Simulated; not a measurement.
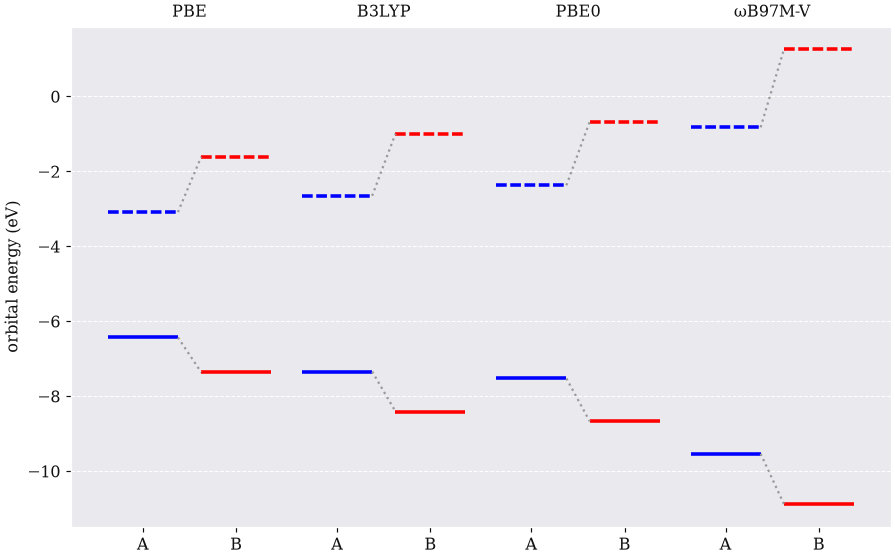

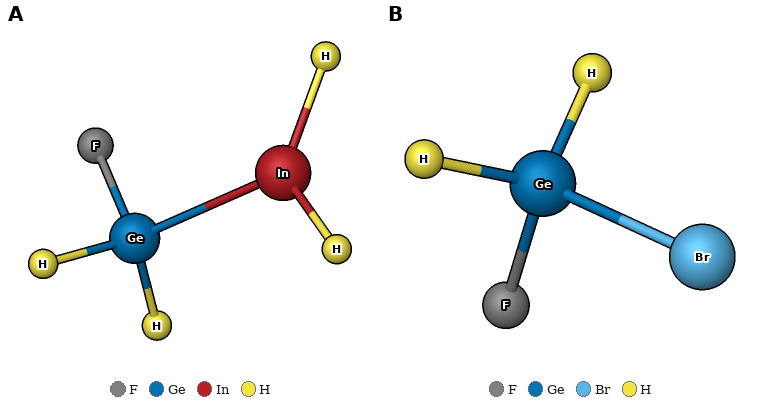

One change: A, InGeH₄F (SMILES [F][GeH2][InH2]), becomes B, GeH₂BrF (SMILES [F][GeH2][Br]). InH₂ on Ge is replaced by Br. HOMO (solid) and LUMO (dashed) computed in def2-TZVPP at PBE0-D4/def2-TZVP geometries, both minima by their frequencies, gas phase. Empty levels above zero depend strongly on the basis.

Q: What does the change do to HOMO and LUMO?

A: PBE: the HOMO falls by 0.93 eV, the LUMO rises by 1.48 eV, and the separation goes from 3.34 to 5.75 eV. B3LYP: the HOMO falls by 1.07 eV, the LUMO rises by 1.66 eV, and the separation goes from 4.69 to 7.42 eV. PBE0: the HOMO falls by 1.15 eV, the LUMO rises by 1.70 eV, and the separation goes from 5.15 to 8.00 eV. ωB97M-V: the HOMO falls by 1.34 eV, the LUMO rises by 2.08 eV, and the separation goes from 8.71 to 12.14 eV.

Q: Do the functionals agree on the effect?

A: They agree on the direction for both levels; the HOMO shift lies between −1.34 and −0.93 eV and the LUMO shift between 1.48 and 2.08 eV, while the separations themselves differ by up to 6.4 eV between functionals.

Caveats: core potentials past krypton; spin-orbit coupling is left out, and with In it can shift these values.
